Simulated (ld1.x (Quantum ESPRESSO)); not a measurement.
**Pseudopotential generation for iron: ultrasoft, PBEsol**

Do these settings give a usable potential? It is generated, then checked for transferability, scattering, ghosts and hardness.

Method: ld1.x (Quantum ESPRESSO) 7.5, PBEsol, scalar-relativistic.

### 1 Settings

The settings as typed:

| Quantity | Value |
| --- | --- |
| element | iron (Fe, Z = 26) |
| type | ultrasoft |
| frozen core | [Ne] 3s2 |
| valence charge | 14 |
| reference configuration | 3p6 3d6 4s2 4p0 |
| partial waves | 4s (bound): rcut 1.90, rcutus 2.55 bohr; 4s channel at 3.45 Ry: rcut 1.90, rcutus 2.55 bohr; 3p (bound): rcut 1.20, rcutus 1.35 bohr; 4p (bound, empty): rcut 1.20, rcutus 1.35 bohr; 3d (bound): rcut 1.15, rcutus 1.25 bohr; 3d channel at 0.15 Ry: rcut 1.15, rcutus 1.25 bohr |
| local potential | all-electron potential smoothed inside 1.05 bohr (lloc = -2) |
| core correction | a·sin(br)/r model core inside 1.15 bohr |
| augmentation charge | PSQ, radius 1.00 bohr |

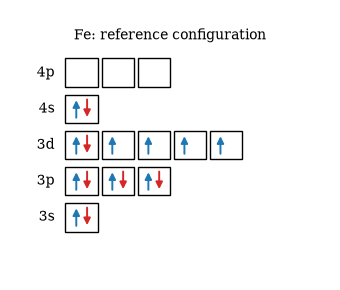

The outer shells as boxes. The arrows follow Hund's rule for the drawing; the calculation itself is spin-unpolarised.

The nodes and maxima of the atom's own shells, from an earlier all-electron run, set the scale for the radii.

All-electron outer shells of the reference configuration (PBEsol, scalar-relativistic, ld1.x):

```json
{"shell": "2p", "level (eV)": "-697.99", "outermost node (bohr)": "–", "outermost maximum (bohr)": "0.18"}
{"shell": "3s", "level (eV)": "-93.77", "outermost node (bohr)": "0.33", "outermost maximum (bohr)": "0.70"}
{"shell": "3p", "level (eV)": "-59.92", "outermost node (bohr)": "0.30", "outermost maximum (bohr)": "0.72"}
{"shell": "3d", "level (eV)": "-7.53", "outermost node (bohr)": "–", "outermost maximum (bohr)": "0.71"}
{"shell": "4s", "level (eV)": "-5.31", "outermost node (bohr)": "1.00", "outermost maximum (bohr)": "2.41"}
{"shell": "4p", "level (eV)": "-1.30", "outermost node (bohr)": "1.10", "outermost maximum (bohr)": "3.29"}
```

### 2 Generation

File Fe.in:

```
 &input
   title='Fe', zed=26., rel=1, dft='PBESOL', iswitch=3,
   config='[Ar] 3d6 4s2 4p0',
   nld=3, rlderiv=2.75, eminld=-6.0, emaxld=5.0, deld=0.02
 /
 &inputp
   pseudotype=3, tm=.true., lloc=-2, rcloc=1.05,
   nlcc=.true., rcore=1.15,
   which_augfun='PSQ', rmatch_augfun=1.00,
   file_pseudopw='Fe.UPF', file_wfcaegen='ae.wfc', file_wfcncgen='nc.wfc', file_beta='beta', file_chi='chi', file_wfcusgen='us.wfc'
 /
6
4S  1  0   2.00   0.00  1.90  2.55  0.0
4S  1  0   0.00   3.45  1.90  2.55  0.0
3P  2  1   6.00   0.00  1.20  1.35  0.0
4P  3  1   0.00   0.00  1.20  1.35  0.0
3D  3  2   6.00   0.00  1.15  1.25  0.0
3D  3  2   0.00   0.15  1.15  1.25  0.0
 &test
   configts(1)='3p6 3d6 4s2 4p0'
 /
```

Command:

```
$ ld1.x < Fe.in > Fe.out
```

The output, Fe.out (without the banner and most projector matrices):

```text
     Program LD1 v.7.5
     --------------------------- All-electron run ----------------------------

     Fe
     scalar relativistic calculation

     atomic number is 26.00
     dft =PBESOL   lsd =0 sic =0 latt =0  beta=0.20 tr2=1.0E-14
     Exchange-correlation= PBESOL
                           (   1   4  10   8   0   0   0)
     mesh =1191 r(mesh) = 101.18024 a.u. xmin = -7.00 dx = 0.01250
     1 Ry =  13.60569312 eV, c = 137.03599908

     n l     nl                  e(Ry)          e(Ha)          e(eV)
     1 0     1S 1( 2.00)      -513.8799      -256.9400     -6991.6928
     2 0     2S 1( 2.00)       -60.1837       -30.0918      -818.8409
     2 1     2P 1( 6.00)       -51.3016       -25.6508      -697.9943
     3 0     3S 1( 2.00)        -6.8917        -3.4458       -93.7661
     3 1     3P 1( 6.00)        -4.4043        -2.2022       -59.9241
     3 2     3D 1( 6.00)        -0.5534        -0.2767        -7.5291
     4 0     4S 1( 2.00)        -0.3903        -0.1952        -5.3104
     4 1     4P 1( 0.00)        -0.0955        -0.0477        -1.2992

     final scf error:  3.2E-15 reached in  33 iterations

     Etot =   -2542.526533 Ry,   -1271.263267 Ha,  -34592.835771 eV

     Ekin =    2572.635545 Ry,    1286.317773 Ha,   35002.489744 eV
     Encl =   -6082.404145 Ry,   -3041.202072 Ha,  -82755.324243 eV
     Eh   =    1075.906622 Ry,     537.953311 Ha,   14638.455326 eV
     Exc  =    -108.664556 Ry,     -54.332278 Ha,   -1478.456598 eV

     normalization and overlap integrals

     s(1S/1S) =  1.000000  <r> =   0.0585  <r2> =    0.0046  r(max) =   0.0385
     s(2S/2S) =  1.000000  <r> =   0.2672  <r2> =    0.0843  r(max) =   0.2213
     s(2P/2P) =  1.000000  <r> =   0.2357  <r2> =    0.0683  r(max) =   0.1790
     s(3S/3S) =  1.000000  <r> =   0.8113  <r2> =    0.7603  r(max) =   0.6990
     s(3P/3P) =  1.000000  <r> =   0.8582  <r2> =    0.8698  r(max) =   0.7167
     s(3D/3D) =  1.000000  <r> =   1.1413  <r2> =    1.7660  r(max) =   0.7078
     s(4S/4S) =  1.000000  <r> =   2.9755  <r2> =   10.3099  r(max) =   2.4095
     s(4P/4P) =  1.000000  <r> =   4.4149  <r2> =   23.5862  r(max) =   3.2933

     ------------------------ End of All-electron run ------------------------

     --------------------- Generating US pseudopotential ---------------------

      Generating local potential from pseudized AE potential:
      Matching radius rcloc =   1.0500
      Enforcing V''(0)=0 (lloc=-2)

      Local pseudo, rcloc= 1.043 Estimated cut-off energy=    28.91 Ry

      Computing core charge for nlcc:

       r > 1.15 : true rho core
       r < 1.15 : rho core = a sin(br)/r    a=   1.99  b=   2.30

      Integrated core pseudo-charge :   1.32
      Wfc-us  4S rcutus= 2.565  Estimated cut-off energy=     6.88 Ry
      Wfc-us  4S rcutus= 2.565  Estimated cut-off energy=    16.15 Ry
      Wfc-us  3P rcutus= 1.339  Estimated cut-off energy=    46.58 Ry
      Wfc-us  4P rcutus= 1.339  Estimated cut-off energy=    85.51 Ry
      Wfc-us  3D rcutus= 1.242  Estimated cut-off energy=    74.31 Ry
      Wfc-us  3D rcutus= 1.242  Estimated cut-off energy=    78.26 Ry

     Q pseudized with Bessel functions
     Expected ecutrho=     417.8665 due to l1=  2   l2=  2

     ------------------- End of pseudopotential generation -------------------

     [... the all-electron block is printed once more ...]


     Computing logarithmic derivative in   2.74745
     Computing logarithmic derivative in   2.74745
     Computing the partial wave expansion
     R is outside the sphere for l=    0 j= 0.00
     R is outside the sphere for l=    0 j= 0.00
     R is outside the sphere for l=    1 j= 0.00
     R is outside the sphere for l=    1 j= 0.00
     R is outside the sphere for l=    2 j= 0.00
     R is outside the sphere for l=    2 j= 0.00

     ---------------------- Testing the pseudopotential ----------------------

     Fe
     scalar relativistic calculation

     atomic number is 26.00   valence charge is 14.00
     dft =PBESOL   lsd =0 sic =0 latt =0  beta=0.20 tr2=1.0E-14
     mesh =1191 r(mesh) = 101.18024 xmin = -7.00 dx = 0.01250

     n l     nl             e AE (Ry)        e PS (Ry)    De AE-PS (Ry)
     2 1     3P   1( 6.00)       -4.40434       -4.40434        0.00000
     3 2     3D   1( 6.00)       -0.55338       -0.55339        0.00000
     1 0     4S   1( 2.00)       -0.39031       -0.39031        0.00000
     3 1     4P   1( 0.00)       -0.09549       -0.09549       -0.00000

     eps = 2.7E-15  iter =  4

     Etot =   -2542.526533 Ry,   -1271.263267 Ha,  -34592.835771 eV
     Etotps =  -179.980219 Ry,     -89.990109 Ha,   -2448.755627 eV

     Ekin =      70.059884 Ry,      35.029942 Ha,     953.213278 eV
     Encl =    -392.031171 Ry,    -196.015586 Ha,   -5333.855814 eV
     Ehrt =     153.633648 Ry,      76.816824 Ha,    2090.292262 eV
     Ecxc =     -23.304755 Ry,     -11.652377 Ha,    -317.077339 eV
     (Ecc =      -1.183583 Ry,      -0.591791 Ha,     -16.103461 eV)
     Epseu=      11.662176 Ry,       5.831088 Ha,     158.671986 eV

     ---------------------- End of pseudopotential test ----------------------
```

It took 1.7 s on 1 thread of Neoverse-V1, shared host. This counts the later configuration tests of the new file too.

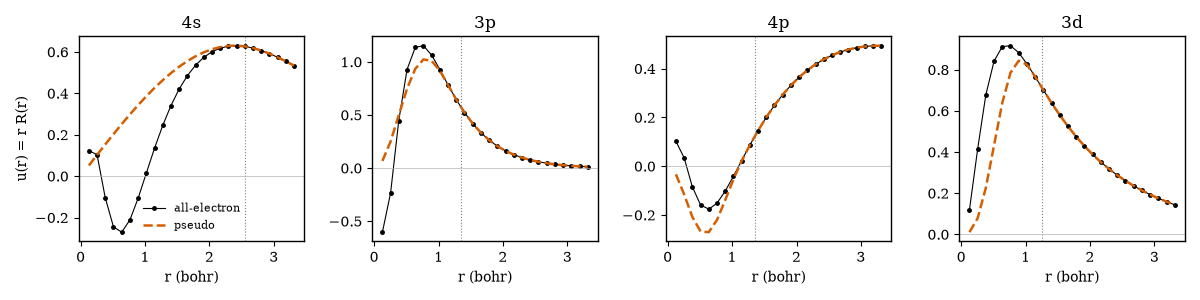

Bound waves of the atom and their pseudo partners (4s, 3p, 4p, 3d), with the matching radii dotted. The curves join 26 sampled radii, too few to resolve the innermost nodes.

### 3 Testing the new file in other configurations

File Fe.test.in:

```
 &input
   title='Fe', zed=26., rel=1, dft='PBESOL', iswitch=2,
   config='[Ar] 3d6 4s2 4p0'
 /
 &test
   file_pseudo='Fe.UPF', nconf=8,
   configts(1)='3p6 3d6 4s2 4p0',
   configts(2)='3p6 3d6 4s1 4p0',
   configts(3)='3p6 3d6 4s0 4p0',
   configts(4)='3p6 3d5 4s0 4p0',
   configts(5)='3p6 3d7 4s1 4p0',
   configts(6)='3p6 3d4 4s0 4p0',
   configts(7)='3p6 3d7 4s0 4p0',
   configts(8)='3p6 3d6 4s0 4p1'
 /
```

Command:

```
$ ld1.x < Fe.test.in > Fe.test.out
```

Fe.test.out, the pseudopotential blocks:

```text
     ---------------------- Testing the pseudopotential ----------------------

     Fe
     scalar relativistic calculation

     atomic number is 26.00   valence charge is 14.00
     dft =PBESOL   lsd =0 sic =0 latt =0  beta=0.20 tr2=1.0E-14
     mesh =1191 r(mesh) = 101.18024 xmin = -7.00 dx = 0.01250

     n l     nl             e AE (Ry)        e PS (Ry)    De AE-PS (Ry)
     2 1     3P   1( 6.00)       -4.40434       -4.40434        0.00000
     3 2     3D   1( 6.00)       -0.55338       -0.55339        0.00000
     1 0     4S   1( 2.00)       -0.39031       -0.39031        0.00000
     3 1     4P   1( 0.00)       -0.09549       -0.09549       -0.00000

     eps = 2.4E-15  iter =  4

     Etot =   -2542.526533 Ry,   -1271.263267 Ha,  -34592.835771 eV
     Etotps =  -179.980219 Ry,     -89.990109 Ha,   -2448.755625 eV

     Ekin =      70.059884 Ry,      35.029942 Ha,     953.213280 eV
     Encl =    -392.031171 Ry,    -196.015586 Ha,   -5333.855814 eV
     Ehrt =     153.633648 Ry,      76.816824 Ha,    2090.292262 eV
     Ecxc =     -23.304755 Ry,     -11.652377 Ha,    -317.077339 eV
     (Ecc =      -1.183583 Ry,      -0.591791 Ha,     -16.103461 eV)
     Epseu=      11.662176 Ry,       5.831088 Ha,     158.671986 eV

     ---------------------- End of pseudopotential test ----------------------

     ---------------------- Testing the pseudopotential ----------------------

     Fe
     [...]
     n l     nl             e AE (Ry)        e PS (Ry)    De AE-PS (Ry)
     2 1     3P   1( 6.00)       -5.03237       -5.03157       -0.00080
     3 2     3D   1( 6.00)       -1.17477       -1.17455       -0.00023
     1 0     4S   1( 1.00)       -0.90596       -0.90618        0.00022
     3 1     4P   1( 0.00)       -0.53612       -0.53642        0.00030

     eps = 6.1E-15  iter = 12

     Etot =   -2541.883795 Ry,   -1270.941898 Ha,  -34584.090870 eV
     Etotps =  -179.337234 Ry,     -89.668617 Ha,   -2440.007368 eV
     dEtot_ae =       0.642738 Ry
     dEtot_ps =       0.642985 Ry,   Delta E=      -0.000247 Ry

     [...]
     ---------------------- End of pseudopotential test ----------------------

     ---------------------- Testing the pseudopotential ----------------------

     Fe
     [...]
     n l     nl             e AE (Ry)        e PS (Ry)    De AE-PS (Ry)
     2 1     3P   1( 6.00)       -5.75858       -5.75795       -0.00063
     3 2     3D   1( 6.00)       -1.88776       -1.88798        0.00022
     1 0     4S   1( 0.00)       -1.46946       -1.46836       -0.00110
     3 1     4P   1( 0.00)       -1.03466       -1.03459       -0.00007

     eps = 8.7E-15  iter = 10

     Etot =   -2540.699320 Ry,   -1270.349660 Ha,  -34567.975261 eV
     Etotps =  -178.152907 Ry,     -89.076453 Ha,   -2423.893777 eV
     dEtot_ae =       1.827214 Ry
     dEtot_ps =       1.827312 Ry,   Delta E=      -0.000098 Ry

     [...]
     ---------------------- End of pseudopotential test ----------------------

     ---------------------- Testing the pseudopotential ----------------------

     Fe
     [...]
     n l     nl             e AE (Ry)        e PS (Ry)    De AE-PS (Ry)
     2 1     3P   1( 6.00)       -7.11442       -7.11976        0.00535  !
     3 2     3D   1( 5.00)       -3.17346       -3.17785        0.00439
     1 0     4S   1( 0.00)       -2.27969       -2.28183        0.00214
     3 1     4P   1( 0.00)       -1.75335       -1.75419        0.00084

     eps = 7.9E-15  iter =  7

     Etot =   -2538.186606 Ry,   -1269.093303 Ha,  -34533.788044 eV
     Etotps =  -175.638185 Ry,     -87.819093 Ha,   -2389.679247 eV
     dEtot_ae =       4.339928 Ry
     dEtot_ps =       4.342034 Ry,   Delta E=      -0.002106 Ry

     [...]
     ---------------------- End of pseudopotential test ----------------------

     ---------------------- Testing the pseudopotential ----------------------

     Fe
     [...]
     n l     nl             e AE (Ry)        e PS (Ry)    De AE-PS (Ry)
     2 1     3P   1( 6.00)       -4.08082       -4.07923       -0.00159
     3 2     3D   1( 7.00)       -0.28171       -0.28161       -0.00010
     1 0     4S   1( 1.00)       -0.31314       -0.31356        0.00042
     3 1     4P   1( 0.00)       -0.06039       -0.06064        0.00025

     eps = 8.6E-15  iter = 13

     Etot =   -2542.585374 Ry,   -1271.292687 Ha,  -34593.636338 eV
     Etotps =  -180.038599 Ry,     -90.019300 Ha,   -2449.549931 eV
     dEtot_ae =      -0.058841 Ry
     dEtot_ps =      -0.058380 Ry,   Delta E=      -0.000460 Ry

     [...]
     ---------------------- End of pseudopotential test ----------------------

     ---------------------- Testing the pseudopotential ----------------------

     Fe
     [...]
     n l     nl             e AE (Ry)        e PS (Ry)    De AE-PS (Ry)
     2 1     3P   1( 6.00)       -8.65631       -8.67171        0.01540  !
     3 2     3D   1( 4.00)       -4.65504       -4.66715        0.01211  !
     1 0     4S   1( 0.00)       -3.19327       -3.20107        0.00780  !
     3 1     4P   1( 0.00)       -2.58439       -2.58860        0.00421

     eps = 6.3E-15  iter = 10

     Etot =   -2534.287505 Ry,   -1267.143752 Ha,  -34480.738072 eV
     Etotps =  -171.731076 Ry,     -85.865538 Ha,   -2336.520324 eV
     dEtot_ae =       8.239029 Ry
     dEtot_ps =       8.249142 Ry,   Delta E=      -0.010114 Ry

     [...]
     ---------------------- End of pseudopotential test ----------------------

     ---------------------- Testing the pseudopotential ----------------------

     Fe
     [...]
     n l     nl             e AE (Ry)        e PS (Ry)    De AE-PS (Ry)
     2 1     3P   1( 6.00)       -4.64562       -4.64292       -0.00270
     3 2     3D   1( 7.00)       -0.84291       -0.84214       -0.00077
     1 0     4S   1( 0.00)       -0.78389       -0.78298       -0.00091
     3 1     4P   1( 0.00)       -0.44991       -0.45000        0.00009

     eps = 7.5E-15  iter = 12

     Etot =   -2542.041982 Ry,   -1271.020991 Ha,  -34586.243109 eV
     Etotps =  -179.495084 Ry,     -89.747542 Ha,   -2442.155028 eV
     dEtot_ae =       0.484552 Ry
     dEtot_ps =       0.485135 Ry,   Delta E=      -0.000583 Ry

     [...]
     ---------------------- End of pseudopotential test ----------------------

     ---------------------- Testing the pseudopotential ----------------------

     Fe
     [...]
     n l     nl             e AE (Ry)        e PS (Ry)    De AE-PS (Ry)
     2 1     3P   1( 6.00)       -5.14151       -5.14130       -0.00021
     3 2     3D   1( 6.00)       -1.27821       -1.27836        0.00014
     1 0     4S   1( 0.00)       -0.96948       -0.96908       -0.00040
     3 1     4P   1( 1.00)       -0.59325       -0.59322       -0.00003

     eps = 9.4E-15  iter = 14

     Etot =   -2541.510683 Ry,   -1270.755342 Ha,  -34579.014423 eV
     Etotps =  -178.964314 Ry,     -89.482157 Ha,   -2434.933533 eV
     dEtot_ae =       1.015850 Ry
     dEtot_ps =       1.015905 Ry,   Delta E=      -0.000055 Ry

     [...]
     ---------------------- End of pseudopotential test ----------------------
```

The tests as a table, with energies relative to 3p6 3d6 4s2 4p0.

| valence configuration | charge | ΔE all-electron (eV) | error AE − PS (meV) |
| --- | --- | --- | --- |
| 3p6 3d6 4s1 4p0 | +1 | 8.745 | -3.4 |
| 3p6 3d6 4s0 4p0 | +2 | 24.861 | -1.3 |
| 3p6 3d5 4s0 4p0 | +3 | 59.048 | -29 |
| 3p6 3d7 4s1 4p0 | 0 | -0.801 | -6.3 |
| 3p6 3d4 4s0 4p0 | +4 | 112.098 | -138 |
| 3p6 3d7 4s0 4p0 | +1 | 6.593 | -7.9 |
| 3p6 3d6 4s0 4p1 | +1 | 13.821 | -0.7 |

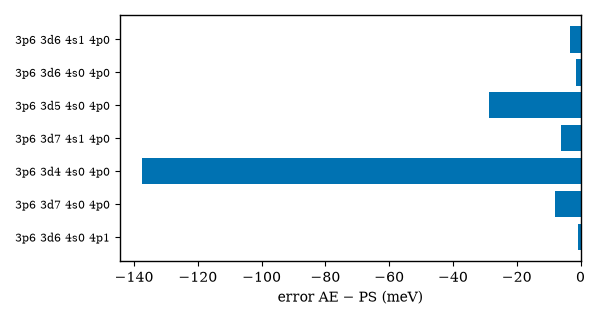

Error of the potential in each test configuration.

### 4 Does it scatter like the atom?

Taken from the files of the generation run. The phase is arctan(r·u′/u) with u = r·R, unwrapped, with energies in Ry. A pole is an energy at which the radial function vanishes at the test radius. The pseudo phase is shifted by a multiple of π to meet the all-electron one at the reference energy. Levels narrower than the energy grid can be missing from the poles. The last column is the largest difference on the grid between −1 and +1 Ry.

| channel | radius (bohr) | reference (Ry) | poles AE | poles PS | window around the reference with phases within 0.05 rad (Ry) | largest difference near zero (rad) |
| --- | --- | --- | --- | --- | --- | --- |
| s | 2.75 | -0.39 | 1.13 | -2.25, 1.14 | above -2.1 | 0.003 |
| p | 2.75 | -0.10 | -4.39, 2.06 | -4.39, 2.06 | below 4.9 | 0.000 |
| d | 2.75 | -0.55 | -0.46, 3.69 | -0.46, 3.70 | the whole range | 0.000 |

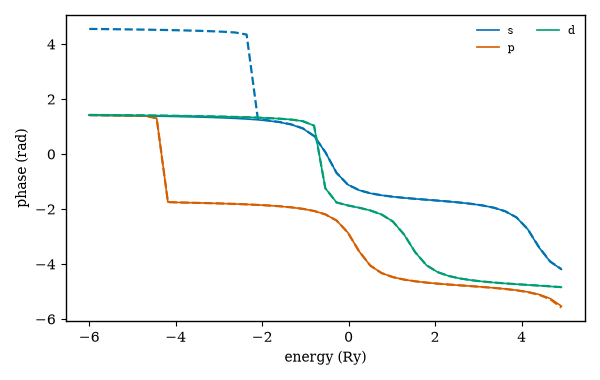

Phases by channel: all-electron solid, pseudo dashed.

### 5 Cutoff and ghost test in a Bessel basis

A separate test, outside the generator: the pseudo-atom's Hamiltonian at the reference potential is diagonalised in spherical Bessel functions j_l(qr) that vanish at 20 bohr, with q² up to the cutoff.

All-electron valence levels (Ry): 4s -0.3903, 3p -4.4043, 4p -0.0955, 3d -0.5534. The lowest levels of each channel (Ry) by cutoff; the last column sums, over occupied levels, occupation times the distance from the level at 400 Ry. A positive value at high cutoff is not a bound level.

```
cutoff (Ry)     s #1     s #2     p #1     p #2     d #1    f #1  Σ f·Δε (mRy)
          8  -0.3903   0.0060  -2.5877  -0.0288   0.0589  0.1116       14574.2
         12  -0.3903   0.0060  -3.4999  -0.0495   0.0583  0.1116        9097.1
         21  -1.1019  -0.3903  -4.2214  -0.0712   0.0485  0.1116        4709.1
         30  -1.9835  -0.3903  -4.3721  -0.0800  -0.1725  0.1116        2479.0
         40  -2.2304  -0.3903  -4.3995  -0.0853  -0.4377  0.1116         723.1
         55  -2.2621  -0.3903  -4.4035  -0.0925  -0.5413  0.1116          77.8
         70  -2.2625  -0.3903  -4.4040  -0.0952  -0.5523  0.1116           9.2
         90  -2.2640  -0.3903  -4.4043  -0.0954  -0.5526  0.1116           5.2
        120  -2.2648  -0.3903  -4.4043  -0.0955  -0.5533  0.1116           0.8
        160  -2.2648  -0.3903  -4.4043  -0.0955  -0.5534  0.1116           0.4
        400  -2.2648  -0.3903  -4.4044  -0.0955  -0.5534  0.1116           0.0
```

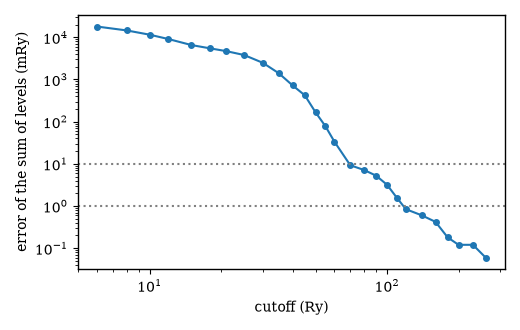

Occupation-weighted error of the valence levels against the cutoff; the dotted lines mark 10 and 1 mRy.

The sum stays within 10 mRy from 70 Ry and within 1 mRy from 120 Ry. The sum leaves out empty levels, which can need more. Ghost test: ghost state, bound below the all-electron valence or empty levels of the same l: s at -30.8 eV.

### 6 Outcome

| quantity | value |
| --- | --- |
| cutoffs for 10 and 1 mRy, occupied levels | 70 Ry and 120 Ry |
| bound ghosts | s at -30.81 eV |
| largest test error (AE − PS) | -138 meV, for 3p6 3d4 4s0 4p0 |
| largest phase difference near zero energy, channels read | 0.003 rad |
| lowest eigenvalue of the overlap (Bessel basis) | 0.171 (p) |
| density cutoff estimated by the generator | 418 Ry |

**Reading.** A bound ghost (s) makes it unfit for use: electrons can fall into a state that the atom doesn't have. By total energies transferability is fair for so large an energy: the largest error is 138 meV on 112.1 eV, for 3p6 3d4 4s0 4p0. That test lies far up in energy; among those under 40 eV, nearer to bonding, the largest error is 7.9 meV. By its cutoff, 70 Ry for the looser tolerance, it is of middling hardness. The slowest occupied level is 3d: taken alone it needs 90 Ry to come within 1 mRy, against 50 Ry for 3p. Near zero energy the phases of the channels with partial waves agree within 0.003 rad. The pseudo curves have a pole with no partner nearby in the atom's: s at -2.25 Ry. All of this concerns the isolated atom, not yet a solid.
